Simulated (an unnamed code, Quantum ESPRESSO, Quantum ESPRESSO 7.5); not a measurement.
# Thickness dependence of 1T-PtTe2

Aim: screening, gap and ionisation potential of 1T-PtTe2 against the number of layers.

Main program and level: Quantum ESPRESSO 7.5; plane-wave DFT, PBE, SG15 norm-conserving pseudopotentials (geometry by the unnamed code with PAW datasets; geometry under PBE and PBE-D3(BJ)).

## 1. Starting point

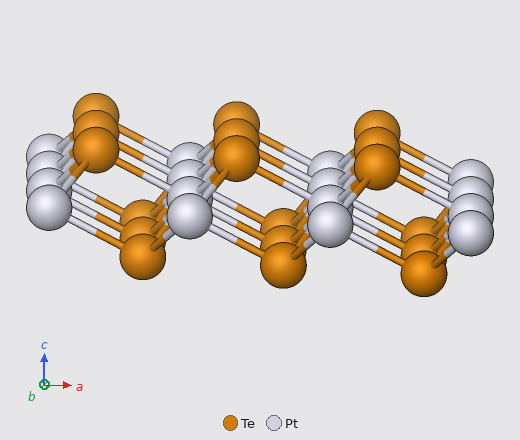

Start, viewed nearly edge on; tellurium orange, platinum light grey. 3×3×1 cells are drawn. Some periodic images of atoms are drawn too.

The cell holds 3 atoms: 2 Te and 1 Pt. Cell: a = 4.020 Å, b = 4.020 Å, c = 19.448 Å, α = 90.0°, β = 90.0°, γ = 120.0°. It derives from PtTe2. Vacuum lies along c.

## 2. Relaxation with the unnamed code, 1 layer

The geometry comes first, from a plane-wave PAW code, so that the later runs on this slab share one structure.

input.yaml

```yaml
crystal:
  lattice:
    - [4.02, 0.0, 0.0]
    - [-2.01, 3.4814221232, 0.0]
    - [0.0, 0.0, 19.4483267756]
  atoms:
    - { symbol: Te, position: [0.6666666667, 0.3333333333, 0.4370555934] }
    - { symbol: Pt, position: [0.0, 0.0, 0.5] }
    - { symbol: Te, position: [0.3333333333, 0.6666666667, 0.5629444066] }
kpoints:
  mp_grid: { grid: [6, 6, 1] }
hamiltonian:
  xc: pbe
scf:
  occupations: { method: fermi_dirac, width: 0.05 }
  convergence: { dr2_threshold: 1.0e-08 }
efield:
  axis: 3
  dipole_correction: true
  ramp_position: 0.97
  ramp_width: 0.04
relax:
  f_tol: 0.01
  cell: { fix: [c, alpha, beta] }
output:
  write_potential: true
  write_density: true
  volumetric_format: npy
```

On the command line:

```bash
dft run input.yaml --threads 8 --pin off --max-ram 16384MiB --backend cpu --events-out ev --progress --plain --runs-dir out
```

Numbers of over 12 decimals in the logs are rounded to 6 here.

Output:

```text
Warning: relax.cell: scf.convergence.dr2_threshold = 1e-8 eV is looser than the 3e-10 eV advised for a relaxation that steers and ends on the stress (1e-10 eV for each atom of the cell: 3). What an SCF threshold leaves in a stress goes as its square root, and in the free energy as the threshold itself, and one threshold admits the most on a small cell: [figures from the program's tests cut] Set scf.convergence.dr2_threshold to 3e-10 eV or tighter. The threshold is an SCF's pass mark: one that does not reach it within its budget of iterations ends unconverged, or closes short of it on a stop that the run arms, and scf.convergence.dr2_threshold's page says what that costs each kind of run
Engine: dft, aarch64-unknown-linux-gnu
Pseudopotentials: kind: paw
Pseudopotential: Te, paw, valence charge 16, recommended cutoff 420 eV (normal), Te.paw
Pseudopotential: Pt, paw, valence charge 18, recommended cutoff 420 eV (normal), Pt.paw
Functional definition: PBE
  parameter kappa = 0.804
  parameter beta = 0.066725
  exchange = pbe_x(kappa = kappa, mu = beta*pi^2/3)
  correlation = pbe_c(beta = beta)
Crystal: 3 atoms, lattice volume = 272.185 Å³
Basis set: ecut = 420 eV, 5357 PW (Γ), exchange–correlation on 54×54×270 points (8 copies of the dense FFT grid, shifted against one another)
Bands: 30, of which v1, the nominal top of the filled ones, is band 25 counted from 1 (24 counted from 0)
Symmetry: 6 space group operations
k-points: 7 of 36 (time reversal used)
Non-local potential: Te, projectors of the file, l = 0: 2, l = 1: 2, l = 2: 2, l = 3: 2
Non-local potential: Pt, projectors of the file, l = 0: 3, l = 1: 2, l = 2: 2, l = 3: 1
PAW form: soft (Blöchl's): semilocal exchange-correlation on the pseudo side does not see the compensation charge
PAW one-centre angular grid: Te, 590 points (default); XC on 64 Gauss nodes
PAW one-centre angular grid: Pt, 590 points (default); XC on 64 Gauss nodes
Initial density: superposition of atomic densities (neutral atoms: chi_scale 0, normalization atom), corrected by the library's trained network
Initial wavefunctions: pseudopotential atomic-orbital guess
Functional: x = pbe(κ = 0.804, μ = 0.219515), c = pbe(β = 0.066725)
SCF iter   1: F=—  HF=-26483.694797 eV  |F-HF|=—  |Δ(HF+E_count)|=         —  Δρ=1.79e-3  dr2=1.03e-2  ethr=1.77e-3  p=0.000 e·Å  D=5.45e-5 V/Å  ΔV_dip=-0.00 eV  dr2_dipole=3.36e-7  V_vac-E_F(+/−)=4.31/4.31 eV  ⟨swp⟩=8.6  Hψ=1034  notcnv=0
efield: sawtooth ramp at fractional position 0.9700 (set: `efield.ramp_position`, or a place that a band, a saddle search or an elastic batch's reference lends), width 0.0400; the density the first Hamiltonian is built on has a dipole p = 0.000 e·Å; the dipole correction subtracts the counter field D = 5.45e-5 V/Å, which shifts the + side's vacuum level by -0.00 eV against the − side's; the planar-averaged density in the ramp window peaks in size at 1.0e-5 e/Å³
preconditioner: auto → Resta (q_TF=auto, 2.057 Å⁻¹)  ε∞=2.4  [insulator: Δε(μ)=1.098 eV  Ē_g=8.808 eV  σ=0.050 eV  W_gap=1.00  n_scr=54 (ndim 8)  ℏωp=10.6 eV  f_vac=0.686  D(μ)=0.00/eV (n_scr^D=0)  ε∞_Penn≈2.4  vacuum switching on, ρ_ref=5.6e-3 e/Å³]
SCF iter   2: F=—  HF=-26483.692044 eV  |F-HF|=—  |Δ(HF+E_count)|=   2.75e-3  Δρ=7.95e-4  dr2=3.96e-3  ethr=2.05e-5  p=-0.000 e·Å  D=-1.00e-4 V/Å  ΔV_dip=0.00 eV  dr2_dipole=1.37e-6  V_vac-E_F(+/−)=4.28/4.28 eV  ⟨swp⟩=3.3  Hψ=543  notcnv=0
SCF iter   3: F=—  HF=-26483.691850 eV  |F-HF|=—  |Δ(HF+E_count)|=   1.94e-4  Δρ=5.22e-4  dr2=7.69e-4  ethr=7.92e-6  p=0.000 e·Å  D=1.40e-4 V/Å  ΔV_dip=-0.00 eV  dr2_dipole=1.44e-6  V_vac-E_F(+/−)=4.25/4.25 eV  ⟨swp⟩=2.1  Hψ=300  notcnv=0
SCF iter   4: F=—  HF=-26483.691927 eV  |F-HF|=—  |Δ(HF+E_count)|=   7.66e-5  Δρ=1.53e-4  dr2=5.77e-5  ethr=1.54e-6  p=-0.000 e·Å  D=-1.11e-4 V/Å  ΔV_dip=0.00 eV  dr2_dipole=1.12e-6  V_vac-E_F(+/−)=4.24/4.24 eV  ⟨swp⟩=2.0  Hψ=308  notcnv=0
SCF iter   5: F=—  HF=-26483.691962 eV  |F-HF|=—  |Δ(HF+E_count)|=   3.53e-5  Δρ=5.38e-5  dr2=5.31e-5  ethr=1.15e-7  p=0.001 e·Å  D=3.78e-4 V/Å  ΔV_dip=-0.01 eV  dr2_dipole=1.31e-5  V_vac-E_F(+/−)=4.24/4.24 eV  ⟨swp⟩=2.0  Hψ=295  notcnv=0
SCF iter   6: F=—  HF=-26483.691948 eV  |F-HF|=—  |Δ(HF+E_count)|=   1.43e-5  Δρ=2.10e-5  dr2=2.77e-6  ethr=1.06e-7  p=-0.000 e·Å  D=-7.56e-5 V/Å  ΔV_dip=0.00 eV  dr2_dipole=4.13e-7  V_vac-E_F(+/−)=4.24/4.24 eV  ⟨swp⟩=2.0  Hψ=236  notcnv=0
SCF iter   7: F=—  HF=-26483.692025 eV  |F-HF|=—  |Δ(HF+E_count)|=   7.69e-5  Δρ=6.75e-6  dr2=2.45e-7  ethr=5.54e-9  p=-0.000 e·Å  D=-1.78e-5 V/Å  ΔV_dip=0.00 eV  dr2_dipole=2.01e-8  V_vac-E_F(+/−)=4.24/4.24 eV  ⟨swp⟩=2.0  Hψ=275  notcnv=0  defer=1
SCF iter   8: F=-26483.692025 eV  HF=-26483.692025 eV  |F-HF|=6.41e-9  |Δ(HF+E_count)|=   1.74e-7  Δρ=1.47e-6  dr2=9.23e-9  ethr=2.00e-11  p=-0.000 e·Å  D=-5.19e-6 V/Å  ΔV_dip=0.00 eV  dr2_dipole=2.07e-11  V_vac-E_F(+/−)=4.24/4.24 eV  ⟨swp⟩=8.9  Hψ=1499  notcnv=0
SCF 1 converged in 8 iterations: F = -26483.692025 eV  dr2 = 9.23e-9
  greatest PAW one-centre occupation: 1.000 electrons in one spin orbital (limit 2), on the Pt atom at site 1 (counted from 0), in its partial waves of l = 0
relax step   1: F+E_penalty+E_count = -26483.69202490 eV  Δ(F+E_penalty+E_count) = +0.000e0 eV  max|allowed force component| = 1.977e0 eV/Å  Δτ_max = 0.0000 Å  P = +2.817 GPa  Ω = 272.185 Å³  fix = [c, alpha, beta]  reactions: c +2.850 GPa  (8 SCF iters, accepted)
Crystal: 3 atoms, lattice volume = 276.847 Å³
Basis set: ecut = 420 eV, 5453 PW (Γ), exchange–correlation on 54×54×270 points (8 copies of the dense FFT grid, shifted against one another)
Initial density: handed on by an earlier stage of this run
Initial wavefunctions: those handed on with the density
iter 1 solved again at ethr=1.27e-4 eV; its pass at ethr=3.10e-3 eV (dr2=6.35e-2 eV) is discarded
SCF iter   1: F=—  HF=-26483.989513 eV  |F-HF|=—  |Δ(HF+E_count)|=         —  Δρ=5.67e-3  dr2=6.64e-2  ethr=1.27e-4  p=0.000 e·Å  D=2.57e-6 V/Å  ΔV_dip=-0.00 eV  dr2_dipole=6.71e-11  V_vac-E_F(+/−)=4.52/4.52 eV  ⟨swp⟩=1.9  Hψ=1276  notcnv=0
efield: sawtooth ramp at fractional position 0.9700 (set: `efield.ramp_position`, or a place that a band, a saddle search or an elastic batch's reference lends), width 0.0400; the density the first Hamiltonian is built on has a dipole p = 0.000 e·Å; the dipole correction subtracts the counter field D = 2.57e-6 V/Å, which shifts the + side's vacuum level by -0.00 eV against the − side's; the planar-averaged density in the ramp window peaks in size at 1.5e-6 e/Å³
[...]
SCF 3 converged in 9 iterations: F = -26484.006081 eV  dr2 = 3.58e-10
relax step   3: F+E_penalty+E_count = -26484.00608077 eV  Δ(F+E_penalty+E_count) = -2.481e-2 eV  max|allowed force component| = 1.133e-1 eV/Å  Δτ_max = 0.0559 Å  P = +0.022 GPa  Ω = 275.668 Å³  energy of the carried Pulay correction = -2.484e-4 eV  fix = [c, alpha, beta]  reactions: c +0.181 GPa  (9 SCF iters, accepted)
[...]
relax step   4: F+E_penalty+E_count = -26484.00889134 eV  Δ(F+E_penalty+E_count) = -2.811e-3 eV  max|allowed force component| = 2.568e-4 eV/Å  Δτ_max = 0.0177 Å  P = -0.042 GPa  Ω = 273.896 Å³  energy of the carried Pulay correction = -1.225e-4 eV  fix = [c, alpha, beta]  reactions: c +0.001 GPa  (8 SCF iters, accepted)
[...]
relax step   5: F+E_penalty+E_count = -26484.00911655 eV  Δ(F+E_penalty+E_count) = -2.252e-4 eV  max|allowed force component| = 2.181e-3 eV/Å  Δτ_max = 0.0033 Å  P = -0.005 GPa  Ω = 273.101 Å³  energy of the carried Pulay correction = -6.564e-5 eV  fix = [c, alpha, beta]  reactions: c -0.003 GPa  (7 SCF iters, accepted)
Initial wavefunctions: pseudopotential atomic-orbital guess (no wavefunctions were taken with the density)
iter 1 solved again at ethr=1.16e-6 eV; its pass at ethr=3.10e-3 eV (dr2=5.78e-4 eV) is discarded
SCF iter   1: F=—  HF=-26484.008454 eV  |F-HF|=—  |Δ(HF+E_count)|=         —  Δρ=3.57e-5  dr2=9.15e-8  ethr=1.16e-6  p=0.000 e·Å  D=5.62e-6 V/Å  ΔV_dip=-0.00 eV  dr2_dipole=2.21e-10  V_vac-E_F(+/−)=4.34/4.34 eV  ⟨swp⟩=3.3  Hψ=1530  notcnv=0
efield: sawtooth ramp at fractional position 0.9700 (set: `efield.ramp_position`, or a place that a band, a saddle search or an elastic batch's reference lends), width 0.0400; the density the first Hamiltonian is built on has a dipole p = 0.000 e·Å; the dipole correction subtracts the counter field D = 5.62e-6 V/Å, which shifts the + side's vacuum level by -0.00 eV against the − side's; the planar-averaged density in the ramp window peaks in size at 4.6e-6 e/Å³
eigensolver tolerance schedule: the retry pair's looser diagonalisation over-reported the residual by 6307.30 of it (diagonalisation noise at an unbounded share of the residual, at the tolerance the schedule requests for it); recorded, not acted on — ethr = c·dr2/N_el stays at c = 1.0e-1
preconditioner: auto → Resta (q_TF=auto, 2.056 Å⁻¹)  ε∞=2.6  [insulator: Δε(μ)=0.997 eV  Ē_g=8.234 eV  σ=0.050 eV  W_gap=1.00  n_scr=54 (ndim 8)  ℏωp=10.5 eV  f_vac=0.670  D(μ)=0.00/eV (n_scr^D=0)  ε∞_Penn≈2.6  vacuum switching on, ρ_ref=4.9e-3 e/Å³]
SCF iter   2: F=—  HF=-26484.008934 eV  |F-HF|=—  |Δ(HF+E_count)|=   4.80e-4  Δρ=1.80e-5  dr2=3.57e-8  ethr=1.83e-10  p=0.000 e·Å  D=2.28e-6 V/Å  ΔV_dip=-0.00 eV  dr2_dipole=5.52e-10  V_vac-E_F(+/−)=4.34/4.34 eV  ⟨swp⟩=4.3  Hψ=598  notcnv=0
SCF iter   3: F=—  HF=-26484.009102 eV  |F-HF|=—  |Δ(HF+E_count)|=   1.68e-4  Δρ=7.33e-6  dr2=2.35e-8  ethr=7.13e-11  p=0.000 e·Å  D=8.47e-6 V/Å  ΔV_dip=-0.00 eV  dr2_dipole=2.58e-9  V_vac-E_F(+/−)=4.34/4.34 eV  ⟨swp⟩=3.6  Hψ=381  notcnv=0
SCF iter   4: F=—  HF=-26484.009159 eV  |F-HF|=—  |Δ(HF+E_count)|=   5.70e-5  Δρ=1.84e-6  dr2=1.76e-8  ethr=4.69e-11  p=-0.000 e·Å  D=-1.24e-6 V/Å  ΔV_dip=0.00 eV  dr2_dipole=4.54e-9  V_vac-E_F(+/−)=4.34/4.34 eV  ⟨swp⟩=3.1  Hψ=281  notcnv=0
SCF iter   5: F=-26484.009166 eV  HF=-26484.009164 eV  |F-HF|=1.97e-6  |Δ(HF+E_count)|=   4.96e-6  Δρ=8.32e-7  dr2=2.11e-9  ethr=2.00e-11  p=0.000 e·Å  D=5.21e-6 V/Å  ΔV_dip=-0.00 eV  dr2_dipole=1.14e-10  V_vac-E_F(+/−)=4.34/4.34 eV  ⟨swp⟩=10.4  Hψ=1381  notcnv=0
SCF 6 converged in 5 iterations: F = -26484.009166 eV  dr2 = 2.11e-9
relax step   6: F+E_penalty+E_count = -26484.00916569 eV  Δ(F+E_penalty+E_count) = -4.914e-5 eV  max|allowed force component| = 2.190e-3 eV/Å  Δτ_max = 0.0000 Å  P = -0.006 GPa  Ω = 273.101 Å³  fix = [c, alpha, beta]  reactions: c -0.004 GPa  stress off target by 6.71e-3 GPa on what of the cell is left free  SCF on the basis re-selected at this cell (its energy is not comparable with the rows above)  (5 SCF iters)
basis re-selected at this cell: Δ(F+E_penalty+E_count) = -4.914e-5 eV, ΔP = -0.001 GPa vs the last step (what re-selecting the basis moved, of the pressure what is left beyond the Pulay correction that the steps carried, after the strain that the cell walked since its last selection, with what the two solves' SCF thresholds leave and, on support functions, any second-order correction that the steps lacked; it is no m [...]
WARN: The input density's exchange-correlation potential varies sharply where the density is thin. Do not read a vacuum level from v_tot or v_xc, or from such a field of the output density. On a cell that repeats whose density bears no net charge and no dipole along the vacuum's axis use v_es (v_loc + v_h of the components); under efield.dipole_correction with no amplitude use v_es + v_field, which holds any external [...]
SCF converged after 5 iterations
Free energy (F): -26484.009166 eV
Harris-Foulkes:  -26484.009164 eV  (|F-HF|=1.97e-6)
Internal energy: -26484.009152 eV  (E = F + TS)
E sigma→0 (E₀):  -26484.009159 eV
Entropy (-TS):   -0.000014 eV (-0.005 meV/atom)
Fermi energy:    0.516386 eV
Dipole field:    D = -0.000007 V/Å  (p = -0.000011 e·Å, saw-weighted, corrected)
Work function:   Φ+ = 4.3386 eV   Φ− = 4.3385 eV
Levels:          The Fermi level and band energies are counted from a zero that moves with the ramp; work functions are not
--- Per-component energies (eV) ---
  E_band       = -1351.387329
  E_kinetic    = 998.404797
  E_local      = -36464.961328  (includes V_loc(G=0)·N_el)
  E_nonlocal   = -421.773531
  E_hartree    = 18048.581151
  E_xc         = -510.139249
  E_vxc        = -510.750845  (∫ρ·V_xc dr)
  E_paw        = -18779.165640  (= ΣΔE_a)
  E_vpaw       = -1049.473923  (= ΣTr[D̂ρ^β])
  E_aug_tail   = -0.000132  (compensation charges beyond the density's cutoff)
  E_efield     = 0.000000  (sawtooth field / dipole correction)
  E_vefield    = 0.000069  (∫n·V_field dr)
  E_ewald      = 10645.044781
  E_smearing   = -0.000014  (= −TS)
  E_closure    = -0.000000  (closes the sum)
  Σ components = -26484.009166   (vs F -26484.009166, Δ=0.00e0)
--- Forces (eV/Å), atoms counted from 1 ---
  atom   1  Te    -0.00000000     0.00000000     0.00219029
  atom   2  Pt    -0.00000000    -0.00000000    -0.00000103
  atom   3  Te     0.00000000    -0.00000000    -0.00218798
  max |Σ_I F_I| component: 1.28e-6 eV/Å
--- Stress (GPa, compression-positive) ---
       -0.006707       0.000000      -0.000000
        0.000000      -0.006707       0.000000
       -0.000000       0.000000      -0.003609
  P = ⅓ Tr σ = -0.0057 GPa (-0.057 kbar)
--- Band table (eV; the first three rows and the last of 7) ---
  k-point 0: bands = [... 21 lower, -1.8112, -0.5549, 0.0585, 0.0585, 2.3890, 2.3890, 3.8653, 4.1609, ... 1 higher]
  k-point 1: bands = [... 21 lower, -2.3169, -0.6675, -0.2376, -0.1818, 1.0554, 2.1060, 4.4906, 4.6588, ... 1 higher]
  k-point 2: bands = [... 21 lower, -2.7206, -1.8504, -1.1989, -0.8476, 1.2693, 2.0671, 3.4919, 5.2949, ... 1 higher]
  k-point 6: bands = [... 21 lower, -2.9793, -2.3658, -1.5753, -1.5753, 1.1553, 1.1553, 4.4887, 6.6566, ... 1 higher]
--- Relaxed structure (5 steps of the walk, 5 accepted, 1 SCFs on fresh bases) ---
  F+E_penalty+E_count = -26484.00916569 eV   max|allowed force component| = 2.190e-3 eV/Å   (the final SCF, on the basis selected at the relaxed cell)
  cell:  # Å, volume = 273.1012 Å³
    - [4.026757, 0, 0]
    - [-2.013378, 3.487274, 0]
    - [0, 0, 19.4483267756]
  atoms:
    - { symbol: Te, position: [0.666667, 0.333333, 0.428653] }
    - { symbol: Pt, position: [0, 0, 0.500000] }
    - { symbol: Te, position: [0.333333, 0.666667, 0.571347] }
```

Elapsed: 6.8 s, on 8 threads of Arm Neoverse V1, shared host; peak memory 0.62 GiB; 34 s of CPU time.

The steps of the relaxation:

| step | energy less that of the first step (eV) | largest force component (eV/Å) | pressure (GPa) | volume (Å³) |
| --- | --- | --- | --- | --- |
| 1 | 0.0000 | 1.9769 | 2.82 | 272.19 |
| 2 | -0.2892 | 0.4818 | -0.83 | 276.85 |
| 3 | -0.3141 | 0.1133 | 0.02 | 275.67 |
| 4 | -0.3169 | 0.0003 | -0.04 | 273.90 |
| 5 | -0.3171 | 0.0022 | -0.01 | 273.10 |
| 6* | -0.3171 | 0.0022 | -0.01 | 273.10 |

Relaxation steps marked * repeat the geometry before them on a plane-wave basis chosen anew for their cell, so energy and pressure can jump there.

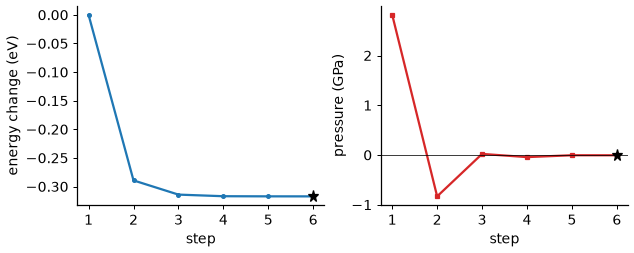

Energy and pressure along the relaxation. Stars mark steps on a basis chosen anew.

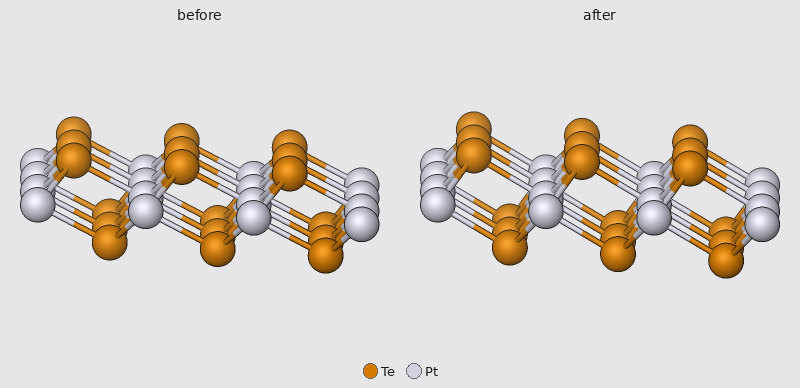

Before and after, at one scale.

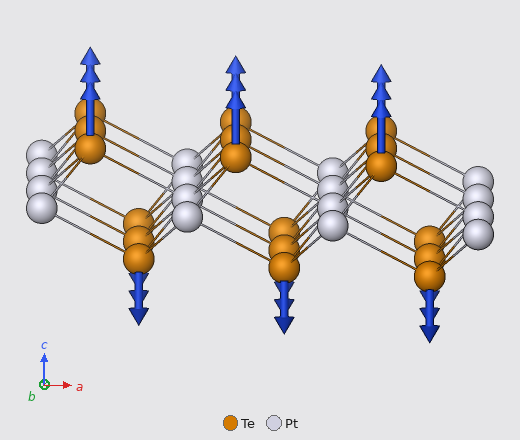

Displacements in the relaxation, exaggerated, measured against the changing cell; the longest in the cell stands for 0.16 Å. 3×3×1 cells are drawn. Some periodic images of atoms are drawn too.

| cell as run | before | after | change |
| --- | --- | --- | --- |
| a (Å) | 4.020 | 4.027 | +0.2 % |
| b (Å) | 4.020 | 4.027 | +0.2 % |

The atoms that moved most (Å, along periodic axes as changes of fractional coordinates times the final cell, across vacuum about the mean position):

```csv
atom,dx,dy,dz,length
Te1,0.000,0.000,-0.163,0.163
Te3,0.000,0.000,0.163,0.163
```

Final coordinates:

```cif
data_structure
_symmetry_space_group_name_H-M 'P 1'
_symmetry_Int_Tables_number 1
_cell_length_a 4.0268
_cell_length_b 4.0268
_cell_length_c 19.4483
_cell_angle_alpha 90.000
_cell_angle_beta 90.000
_cell_angle_gamma 120.000
_cell_volume 273.10
loop_
_atom_site_label
_atom_site_type_symbol
_atom_site_fract_x
_atom_site_fract_y
_atom_site_fract_z
_atom_site_occupancy
Te1 Te 0.66667 0.33333 0.42865 1
Pt2 Pt 0.00000 0.00000 0.50000 1
Te3 Te 0.33333 0.66667 0.57135 1
```

Numbers from this step:

```
free energy                                                      : -26484.0092 eV
Fermi energy                                                     : 0.5164 eV
gap by band count                                                : 0.9969 eV
symmetry operations                                              : 6
dipole along the normal                                          : -1.07e-5 e·Å
vacuum level at the upper face over a Fermi level inside the gap : 4.339 eV
vacuum level at the lower face over a Fermi level inside the gap : 4.338 eV
```

[end of part 1 of 7]

[Logs are printed without paths, hosts, clocks, repeated set-up lines and the standing remarks that a program may print on its own settings, such as how far it seeks lower states.]

[Hosts, paths, dates, database ids (printed as entryN), source tags and the programs' standing remarks are cut or masked in the printed files.]

[Maps of the electrostatic potential energy from the unnamed code leave out the sawtooth potential of an applied field or a dipole correction, so their vacuum need not be flat; planar profiles and work functions include it.]
